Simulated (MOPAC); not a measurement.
**ZnNH2 (charge +1): geometry relaxation**

The run: geometry relaxation of ZnNH2, charge +1. Method and program: MNDOD, closed shell (MOPAC 23.2.5).

The geometry was optimised with MNDOD.

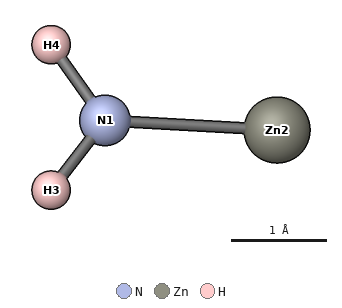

The structure as given in the input (ball-and-stick view, seen at a tilt; atoms are numbered from 1 in the order of the input). Sticks mark near contacts.

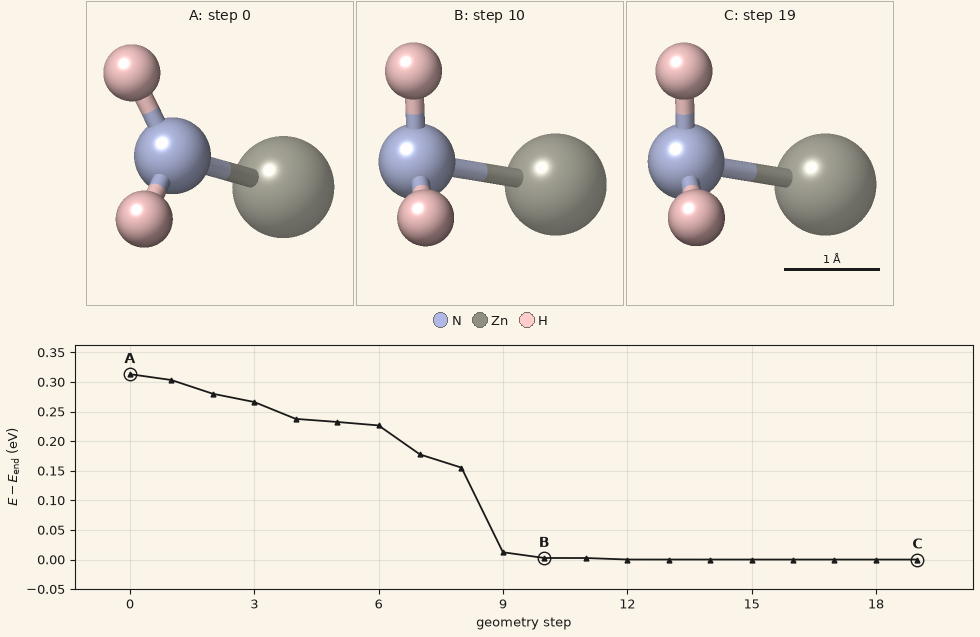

Frames of the relaxation (ball-and-stick view, seen at a tilt) above the curves, on which the letters mark them (steps are counted from 0).

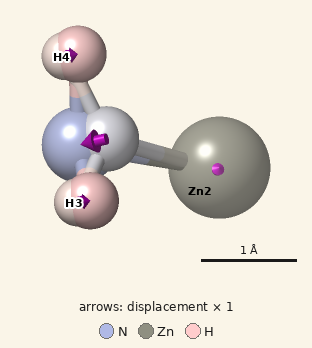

Start (faint) and end (solid) with the displacements as pink arrows, at true length (ball-and-stick view, seen at a tilt). The two geometries are laid on each other by the best rigid fit. The energy falls by 0.313 eV in 19 geometry steps. The largest force component goes from 1.4 to 0.00054 eV/Å. The largest move after the best rigid fit is that of N1, 0.31 Å. Largest moves by element: N 0.31 Å, H 0.13 Å, Zn 0.09 Å. Among the contacts that change: N1–Zn2 1.839 → 1.899 Å, N1–H3 0.992 → 1.009 Å. Among the angles that change: Zn2–N1–H3 125.4° → 110.1°, H3–N1–H4 109.2° → 106.9°. (Atoms are counted from 1 in the order of the input.)

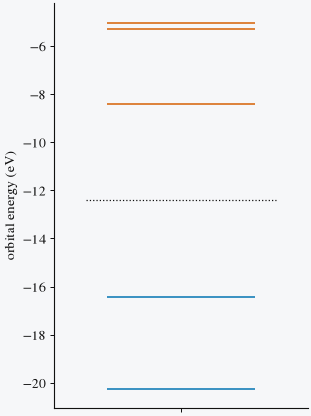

Orbital energies near the frontier; the dotted line parts filled from empty levels, and levels within 0.02 eV of each other stand side by side. Highest filled −16.44 eV, lowest empty −8.39 eV, 8.05 eV apart.

The input and output of the run follow.

Input (calc.mop):
```
disp cycles=300 gnorm=0.05 charge=1 mndod aux(precision=9) threads=1
H2NZn optimise

N     -0.191174 +1     0.074700 +1    -0.029739 +1
Zn     1.477575 +1    -0.166170 +1     0.704791 +1
H     -0.998134 +1    -0.459812 +1     0.188428 +1
H     -0.428771 +1     0.762309 +1    -0.704442 +1
```

Command:
```bash
mopac calc.mop
```

Log:
```
MOPAC v23.2.5
MNDOD CALCULATION RESULTS

 *  MNDOD      - The MNDOD Hamiltonian to be used
 *
 *
 *
 *                 CHARGE ON SYSTEM = +1
 *
 *
 *
 *  THREADS=1  - MULTI-THREADING NOT USED
 *  CYCLES=    - DO A MAXIMUM OF 300 STEPS
 *  GNORM      - EXIT WHEN GRADIENT NORM DROPS BELOW 0.050
 *  AUX        - OUTPUT AUXILIARY INFORMATION
 *  DISP       - PRINT DISPERSION AND HYDROGEN BOND ENERGIES
disp cycles=300 gnorm=0.05 charge=1 mndod aux(precision=9) threads=1
 H2NZn optimise

   ATOM   CHEMICAL          X               Y               Z
  NUMBER   SYMBOL      (ANGSTROMS)     (ANGSTROMS)     (ANGSTROMS)

     1       N         -0.19117400  *   0.07470000  *  -0.02973900  *
     2      Zn          1.47757500  *  -0.16617000  *   0.70479100  *
     3       H         -0.99813400  *  -0.45981200  *   0.18842800  *
     4       H         -0.42877100  *   0.76230900  *  -0.70444200  *

          CARTESIAN COORDINATES

    NO.       ATOM           X           Y           Z

     1         N         -0.1912      0.0747     -0.0297
     2        Zn          1.4776     -0.1662      0.7048
     3         H         -0.9981     -0.4598      0.1884
     4         H         -0.4288      0.7623     -0.7044

           Empirical Formula: H2 N Zn  =     4 atoms

      MOLECULAR POINT GROUP   :   C2v

      RHF CALCULATION, NO. OF DOUBLY OCCUPIED LEVELS = 4

          Geometry optimization using EF

          DIAGONAL MATRIX USED AS START HESSIAN

 CYCLE:     1 TIME:   0.000 TIME LEFT:  2.00D  GRAD.:    45.084 HEAT:  262.9907
 CYCLE:     2 TIME:   0.004 TIME LEFT:  2.00D  GRAD.:    58.508 HEAT:  262.7627
 CYCLE:     3 TIME:   0.000 TIME LEFT:  2.00D  GRAD.:    61.592 HEAT:  262.2278
 CYCLE:     4 TIME:   0.000 TIME LEFT:  2.00D  GRAD.:    49.233 HEAT:  261.9057
 CYCLE:     5 TIME:   0.000 TIME LEFT:  2.00D  GRAD.:     6.983 HEAT:  261.2488
 CYCLE:     6 TIME:   0.004 TIME LEFT:  2.00D  GRAD.:     9.716 HEAT:  261.1286
 CYCLE:     7 TIME:   0.000 TIME LEFT:  2.00D  GRAD.:    13.819 HEAT:  260.9934
 CYCLE:     8 TIME:   0.000 TIME LEFT:  2.00D  GRAD.:    61.158 HEAT:  259.8618
 CYCLE:     9 TIME:   0.004 TIME LEFT:  2.00D  GRAD.:    85.098 HEAT:  259.3486
 CYCLE:    10 TIME:   0.000 TIME LEFT:  2.00D  GRAD.:    27.155 HEAT:  256.0530
 CYCLE:    11 TIME:   0.000 TIME LEFT:  2.00D  GRAD.:    10.484 HEAT:  255.8288
 CYCLE:    12 TIME:   0.000 TIME LEFT:  2.00D  GRAD.:    12.656 HEAT:  255.8277
 CYCLE:    13 TIME:   0.004 TIME LEFT:  2.00D  GRAD.:     1.019 HEAT:  255.7693
 CYCLE:    14 TIME:   0.000 TIME LEFT:  2.00D  GRAD.:     0.515 HEAT:  255.7688
 CYCLE:    15 TIME:   0.000 TIME LEFT:  2.00D  GRAD.:     1.125 HEAT:  255.7685
 CYCLE:    16 TIME:   0.000 TIME LEFT:  2.00D  GRAD.:     0.619 HEAT:  255.7682
 CYCLE:    17 TIME:   0.004 TIME LEFT:  2.00D  GRAD.:     0.477 HEAT:  255.7679
 CYCLE:    18 TIME:   0.000 TIME LEFT:  2.00D  GRAD.:     0.170 HEAT:  255.7678
 CYCLE:    19 TIME:   0.000 TIME LEFT:  2.00D  GRAD.:     0.057 HEAT:  255.7678
 CYCLE:    20 TIME:   0.000 TIME LEFT:  2.00D  GRAD.:     0.017 HEAT:  255.7678

     GRADIENT =  0.01722 IS LESS THAN CUTOFF =  0.05000

 -------------------------------------------------------------------------------
 disp cycles=300 gnorm=0.05 charge=1 mndod aux(precision=9) threads=1
 H2NZn optimise

     GEOMETRY OPTIMISED USING EIGENVECTOR FOLLOWING (EF).
     SCF FIELD WAS ACHIEVED

                              MNDOD CALCULATION

          FINAL HEAT OF FORMATION =        255.76778 KCAL/MOL =    1070.13237 KJ/MOL

          TOTAL ENERGY            =      -5846.96450 KCAL/MOL = ELECTRONIC ENERGY + CORE-CORE REPULSION
          ENERGY OF ATOMS         =       6102.73227 KCAL/MOL
                              SUM =        255.76778 KCAL/MOL
          DISPERSION ENERGY       =          0.00000 KCAL/MOL
                              SUM =        255.76778 KCAL/MOL = FINAL HEAT OF FORMATION

          TOTAL ENERGY            =       -253.54341 EV
          ELECTRONIC ENERGY       =       -457.15944 EV
          CORE-CORE REPULSION     =        203.61603 EV
          COSMO AREA              =         61.74 SQUARE ANGSTROMS
          COSMO VOLUME            =         41.66 CUBIC ANGSTROMS

          GRADIENT NORM           =          0.01722          =       0.00861 PER ATOM
          IONIZATION POTENTIAL    =         16.443507 EV
          HOMO LUMO ENERGIES (EV) =        -16.444 -8.394
          NO. OF FILLED LEVELS    =          4
          MOLECULAR WEIGHT        =         81.4025         POINT GROUP:  Cs

          MOLECULAR DIMENSIONS (Angstroms)

            Atom       Atom       Distance
            H     3   Zn     2     2.43765
            H     4   Zn     2     1.52830
           Zn     2    N     1     0.40530

          SCF CALCULATIONS        =         23

          WALL-CLOCK TIME         =      0.031 SECONDS
          COMPUTATION TIME        =      0.031 SECONDS

   ATOM   CHEMICAL          X               Y               Z
  NUMBER   SYMBOL      (ANGSTROMS)     (ANGSTROMS)     (ANGSTROMS)

     1       N         -0.19695318  *  -0.04056792  *  -0.18901395  *
     2      Zn          1.46736924  *  -0.15005533  *   0.71975130  *
     3       H         -0.94767412  *  -0.30859613  *   0.42894129  *
     4       H         -0.37548929  *   0.91100724  *  -0.47169195  *

                             CARTESIAN COORDINATES

   1    N       -0.196953185    -0.040567924    -0.189013952
   2   Zn        1.467369237    -0.150055331     0.719751298
   3    H       -0.947674121    -0.308596133     0.428941291
   4    H       -0.375489294     0.911007243    -0.471691946

           Empirical Formula: H2 N Zn  =     4 atoms

      MOLECULAR POINT GROUP   :   Cs

                  EIGENVALUES
 -38.12070 -22.73108 -20.24321 -16.44351  -8.39438  -5.27955  -5.02739  -3.29503
  -0.68509   0.18471

              NET ATOMIC CHARGES AND DIPOLE CONTRIBUTIONS

  ATOM NO.   TYPE          CHARGE      No. of ELECS.   s-Pop       p-Pop
    1          N          -0.129634        5.1296     1.64161     3.48803
    2         Zn           0.814070        1.1859     0.91405     0.27187
    3          H           0.157790        0.8422     0.84221
    4          H           0.157774        0.8422     0.84223
 DIPOLE           X         Y         Z       TOTAL
 POINT-CHG.    -0.562     0.472     0.282     0.786
 HYBRID         1.975    -0.193     0.992     2.218
 SUM            1.413     0.279     1.274     1.923

          ATOMIC ORBITAL ELECTRON POPULATIONS

     Atom    s        px        py        pz
    1  N   1.64161   1.05815   1.23386   1.19602
    2 Zn   0.91405   0.12626   0.05229   0.09332
    3  H   0.84221
    4  H   0.84223

 *                    *
 * JOB ENDED NORMALLY *
 *                    *

 TOTAL JOB TIME:             0.03 SECONDS

 == MOPAC DONE ==
```

Trajectory as extended XYZ (Å, eV, eV/Å), 20 frames, from step=0 to step=19:
```
4
Properties=species:S:1:pos:R:3:forces:R:3 step=0 energy=11.40436
N    -0.1912    0.0747   -0.0297    0.8727  -0.1340   0.3738
Zn    1.4776   -0.1662    0.7048   -1.3841   0.2020  -0.6060
H    -0.9981   -0.4598    0.1884    0.0945  -0.3796   0.3693
H    -0.4288    0.7623   -0.7044    0.4169   0.3115  -0.1371
4
Properties=species:S:1:pos:R:3:forces:R:3 step=1 energy=11.39447
N    -0.1589    0.0705   -0.0143   -1.3317   0.4269  -0.7979
Zn    1.4603   -0.1641    0.6973   -0.4601   0.0742  -0.2071
H    -0.9927   -0.4799    0.2055    1.0729   0.3794   0.0062
H    -0.4151    0.7812   -0.7190    0.7189  -0.8805   0.9988
4
Properties=species:S:1:pos:R:3:forces:R:3 step=2 energy=11.37128
N    -0.1487    0.0725   -0.0322   -1.0582  -1.5108   0.9152
Zn    1.4507   -0.1628    0.6955   -0.0659   0.0484  -0.0442
H    -0.9743   -0.4827    0.2406    1.1584   0.6521  -0.2340
H    -0.3942    0.7660   -0.6723   -0.0342   0.8103  -0.6370
4
Properties=species:S:1:pos:R:3:forces:R:3 step=3 energy=11.35731
N    -0.1618    0.0572   -0.0258    1.2245   0.5630  -0.3948
Zn    1.4508   -0.1611    0.6944   -0.1029   0.0311  -0.0152
H    -0.9422   -0.4517    0.2254   -1.1893  -0.8716   0.5472
H    -0.3782    0.7786   -0.6724    0.0676   0.2774  -0.1372
4
Properties=species:S:1:pos:R:3:forces:R:3 step=4 energy=11.32882
N    -0.1556    0.0604   -0.0320   -0.0822  -0.1293  -0.1765
Zn    1.4497   -0.1616    0.6951   -0.0418   0.0509   0.0049
H    -0.9543   -0.4713    0.2473    0.0637   0.0843   0.0461
H    -0.3806    0.7902   -0.6766    0.0603  -0.0059   0.1255
4
Properties=species:S:1:pos:R:3:forces:R:3 step=5 energy=11.32361
N    -0.1538    0.0559   -0.0381   -0.0261  -0.2839  -0.2152
Zn    1.4480   -0.1609    0.6951    0.0523   0.0560   0.0681
H    -0.9511   -0.4671    0.2597    0.0010   0.1365   0.0526
H    -0.3766    0.7971   -0.6664   -0.0272   0.0914   0.0946
4
Properties=species:S:1:pos:R:3:forces:R:3 step=6 energy=11.31775
N    -0.1552    0.0503   -0.0445   -0.0723  -0.1474  -0.4242
Zn    1.4504   -0.1606    0.6968   -0.0424   0.0809   0.0455
H    -0.9581   -0.4589    0.2654    0.0561   0.1685   0.0782
H    -0.3836    0.8078   -0.6620    0.0586  -0.1019   0.3005
4
Properties=species:S:1:pos:R:3:forces:R:3 step=7 energy=11.26867
N    -0.1570    0.0086   -0.0927   -1.0996   0.6348  -1.3649
Zn    1.4579   -0.1572    0.7054    0.0471   0.1448   0.2106
H    -0.9866   -0.4014    0.3238    0.5712   0.4380   0.0330
H    -0.4095    0.8779   -0.6102    0.4813  -1.2176   1.1213
4
Properties=species:S:1:pos:R:3:forces:R:3 step=8 energy=11.24642
N    -0.1662   -0.0192   -0.1311   -1.7585   1.3636  -1.2106
Zn    1.4653   -0.1548    0.7126    0.0279   0.1404   0.2030
H    -0.9997   -0.3595    0.3661    0.9963   0.4572  -0.2187
H    -0.4212    0.9209   -0.5671    0.7343  -1.9611   1.2263
4
Properties=species:S:1:pos:R:3:forces:R:3 step=9 energy=11.10351
N    -0.2106   -0.0408   -0.1871    0.4308   0.5813  -0.4124
Zn    1.4778   -0.1512    0.7234   -0.3620   0.0451  -0.1312
H    -0.9676   -0.3094    0.4077   -0.1939  -0.0436   0.2824
H    -0.3884    0.9216   -0.4868    0.1252  -0.5828   0.2612
4
Properties=species:S:1:pos:R:3:forces:R:3 step=10 energy=11.09379
N    -0.2026   -0.0370   -0.1846    0.3135  -0.0862  -0.1666
Zn    1.4715   -0.1507    0.7207   -0.1614   0.0254  -0.0460
H    -0.9575   -0.3145    0.4154   -0.1179   0.0164   0.1538
H    -0.3782    0.9088   -0.4826   -0.0342   0.0443   0.0587
4
Properties=species:S:1:pos:R:3:forces:R:3 step=11 energy=11.09374
N    -0.1982   -0.0442   -0.1957   -0.2765   0.0428   0.2895
Zn    1.4680   -0.1495    0.7205   -0.0139  -0.0175  -0.0194
H    -0.9514   -0.3034    0.4379    0.2707   0.0455  -0.2375
H    -0.3726    0.9149   -0.4619    0.0197  -0.0708  -0.0326
4
Properties=species:S:1:pos:R:3:forces:R:3 step=12 energy=11.09121
N    -0.1971   -0.0409   -0.1881   -0.0053  -0.0207   0.0089
Zn    1.4675   -0.1498    0.7195   -0.0045  -0.0050   0.0078
H    -0.9510   -0.3088    0.4266    0.0233   0.0054  -0.0061
H    -0.3729    0.9106   -0.4709   -0.0135   0.0203  -0.0105
4
Properties=species:S:1:pos:R:3:forces:R:3 step=13 energy=11.09119
N    -0.1971   -0.0409   -0.1881   -0.0006  -0.0020  -0.0083
Zn    1.4675   -0.1499    0.7195   -0.0055  -0.0048   0.0062
H    -0.9507   -0.3088    0.4267    0.0148   0.0040   0.0036
H    -0.3731    0.9109   -0.4711   -0.0087   0.0028  -0.0016
4
Properties=species:S:1:pos:R:3:forces:R:3 step=14 energy=11.09117
N    -0.1973   -0.0412   -0.1888    0.0069   0.0341  -0.0157
Zn    1.4675   -0.1499    0.7196   -0.0026  -0.0049   0.0031
H    -0.9491   -0.3084    0.4279   -0.0010  -0.0011   0.0075
H    -0.3734    0.9117   -0.4707   -0.0033  -0.0281   0.0050
4
Properties=species:S:1:pos:R:3:forces:R:3 step=15 energy=11.09116
N    -0.1972   -0.0411   -0.1887    0.0055   0.0179  -0.0098
Zn    1.4674   -0.1499    0.7196   -0.0012  -0.0042   0.0036
H    -0.9490   -0.3085    0.4280    0.0008   0.0002   0.0047
H    -0.3736    0.9114   -0.4709   -0.0051  -0.0139   0.0015
4
Properties=species:S:1:pos:R:3:forces:R:3 step=16 energy=11.09114
N    -0.1969   -0.0405   -0.1889    0.0006  -0.0139   0.0041
Zn    1.4673   -0.1500    0.7197    0.0010  -0.0007   0.0018
H    -0.9479   -0.3087    0.4288    0.0029   0.0018  -0.0019
H    -0.3751    0.9108   -0.4716   -0.0045   0.0127  -0.0040
4
Properties=species:S:1:pos:R:3:forces:R:3 step=17 energy=11.09114
N    -0.1970   -0.0406   -0.1890    0.0009  -0.0044   0.0020
Zn    1.4674   -0.1500    0.7197    0.0003  -0.0005   0.0010
H    -0.9478   -0.3086    0.4289    0.0010   0.0007  -0.0011
H    -0.3752    0.9110   -0.4715   -0.0022   0.0042  -0.0019
4
Properties=species:S:1:pos:R:3:forces:R:3 step=18 energy=11.09114
N    -0.1970   -0.0406   -0.1890    0.0002   0.0018   0.0001
Zn    1.4674   -0.1501    0.7198   -0.0004   0.0001   0.0003
H    -0.9477   -0.3086    0.4290   -0.0002  -0.0003  -0.0002
H    -0.3755    0.9110   -0.4717    0.0003  -0.0015  -0.0002
4
Properties=species:S:1:pos:R:3:forces:R:3 step=19 energy=11.09114
N    -0.1970   -0.0406   -0.1890    0.0001   0.0000   0.0000
Zn    1.4674   -0.1501    0.7198   -0.0002   0.0001   0.0005
H    -0.9477   -0.3086    0.4289    0.0000   0.0000  -0.0002
H    -0.3755    0.9110   -0.4717    0.0001  -0.0002  -0.0003
```

Summary:

| quantity | value |
| --- | --- |
| outcome | converged |
| total energy | −9.317548 hartree |
| dispersion energy | 0.000000 hartree |
| heat of formation | 255.77 kcal/mol |
| basis functions | 10 |
| largest force | 0.001 eV/Å |
| HOMO | −16.44 eV |
| LUMO | −8.39 eV |
| hardware | 1 thread of Arm Neoverse N1, 54 GiB of memory available, shared host |
| peak memory | 0.073 GiB |

MOPAC's energies along a path are heats of formation.
